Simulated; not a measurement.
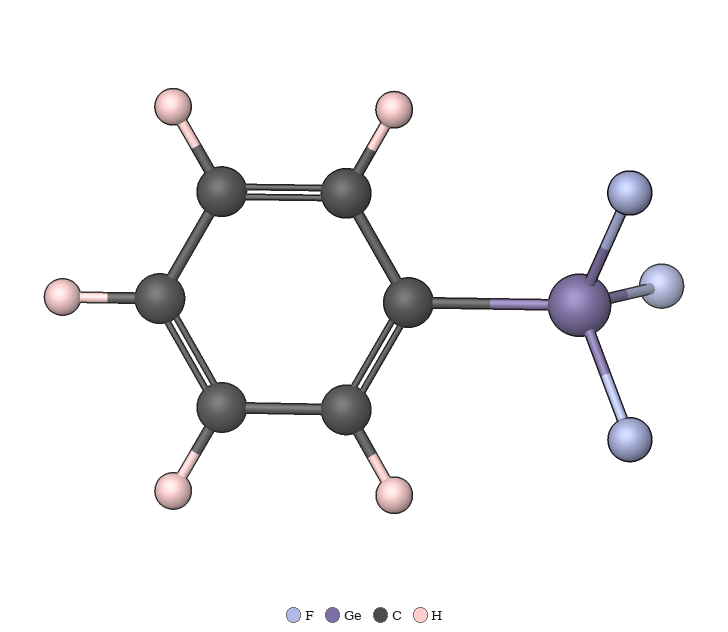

The picture shows the input geometry.

The calculation was set up as follows.

```yaml
crystal:
  periodic: [false, false, false]
  atoms:
    - {symbol: F, position_ang: [-0.996814, -3.134915, -1.145986]}
    - {symbol: Ge, position_ang: [0.418978, -2.175084, -1.034671]}
    - {symbol: F, position_ang: [1.545387, -3.168590, -0.209468]}
    - {symbol: F, position_ang: [1.054034, -2.030644, -2.620245]}
    - {symbol: C, position_ang: [0.089446, -0.480851, -0.227393]}
    - {symbol: C, position_ang: [0.857510, 0.621733, -0.592554]}
    - {symbol: C, position_ang: [0.620768, 1.850466, 0.002781]}
    - {symbol: C, position_ang: [-0.378510, 1.978208, 0.956496]}
    - {symbol: C, position_ang: [-1.147315, 0.881209, 1.317171]}
    - {symbol: C, position_ang: [-0.916782, -0.350802, 0.726353]}
    - {symbol: H, position_ang: [1.633163, 0.526710, -1.344180]}
    - {symbol: H, position_ang: [1.216031, 2.710320, -0.280825]}
    - {symbol: H, position_ang: [-0.561852, 2.940845, 1.419759]}
    - {symbol: H, position_ang: [-1.930743, 0.985264, 2.058479]}
    - {symbol: H, position_ang: [-1.525101, -1.204468, 1.003585]}
basis:
  gaussian: {orbitals: def2-SVP}
hamiltonian: {xc: {name: BLYP}, dispersion: d4}
md: {timestep: 0.5 fs, n_steps: 30, ensemble: nvt_langevin, temperature: 700, initial_velocities: maxwell_boltzmann, friction: 0.01, seed: 847}
```

It was started with:

```sh
dft run in.yaml --threads 4 --pin off --events-out ev --progress --plain --max-ram 66560MiB --backend cuda --devices 0, --max-vram 37GiB
```

Output (its end):

```
mean field -70954.79539073 eV, -2607.5406357215 hartree, gradient 1.3e-5 eV, S^2 0.000000; 0 other end points of the search recorded, 0 dependent functions left out
the calculation of the forces begins
reference -70954.79576858 eV, -2607.5406496074 hartree; 50, 50 occupied and 133, 133 virtual orbitals, 2033 factors
2033 factors; their error is unknown
mean field -70954.79539073 eV, -2607.5406357215 hartree, gradient 1.3e-5 eV, S^2 0.000000; 1 other end points of the search recorded, 0 dependent functions left out
the calculation of the forces begins
reference -70954.79576858 eV, -2607.5406496074 hartree; 50, 50 occupied and 133, 133 virtual orbitals, 2033 factors
md step    30: t =    15.00 fs  T =   430.5 K  F+E_penalty+E_count = -70955.80294585 eV  E_kin = 0.834628 eV  (57 SCF iters, 3 dispersion substeps)
Total energy: -70955.80332371 eV, -2607.5776765754 hartree
Atom 0 at    -1.070322    -3.130128    -1.145227 Å, force     0.326975     0.061222     0.186095 eV/Å
Atom 1 at     0.407169    -2.201433    -0.971842 Å, force     1.874979    -0.537203    -1.185419 eV/Å
Atom 2 at     1.672648    -3.214681    -0.190815 Å, force    -1.132666     0.533040    -0.399648 eV/Å
Atom 3 at     1.114907    -1.948767    -2.595167 Å, force    -0.449025    -0.322068     0.685495 eV/Å
Atom 4 at     0.164259    -0.455810    -0.250233 Å, force    -0.822907    -0.249136     0.496209 eV/Å
Atom 5 at     0.913677     0.668070    -0.661969 Å, force     0.750912     0.395408    -0.960252 eV/Å
Atom 6 at     0.637901     1.948508    -0.106096 Å, force    -0.874549     0.302401     0.023945 eV/Å
Atom 7 at    -0.434643     2.033234     0.787451 Å, force    -2.356079    -0.089686     2.737300 eV/Å
Atom 8 at    -1.232115     0.852685     1.255335 Å, force     1.455300     1.645471    -0.592892 eV/Å
Atom 9 at    -0.917966    -0.395144     0.684778 Å, force    -0.487926     0.356435     1.066016 eV/Å
Atom 10 at     1.684210     0.600329    -1.499719 Å, force    -0.721931    -0.226062     1.009787 eV/Å
Atom 11 at     1.096645     2.941596    -0.378420 Å, force     0.140010    -1.105455    -0.108283 eV/Å
Atom 12 at    -0.757270     3.034301     1.315190 Å, force     0.792243    -1.497009    -1.132102 eV/Å
Atom 13 at    -1.981645     0.959962     2.098916 Å, force     0.549855     0.003438    -0.989018 eV/Å
Atom 14 at    -1.528612    -1.284252     1.073376 Å, force     0.954810     0.729204    -0.837235 eV/Å
Dipole moment:    -0.270246     0.819609     0.462338 e Å
```

Self-consistency was reached.

Cost: the run behind this (15 atoms in its input) took 50 s (wall time) on one NVIDIA H100 GPU, with 4 threads of AMD EPYC 7R13. The host and GPU were shared with other jobs. The program was a development build.
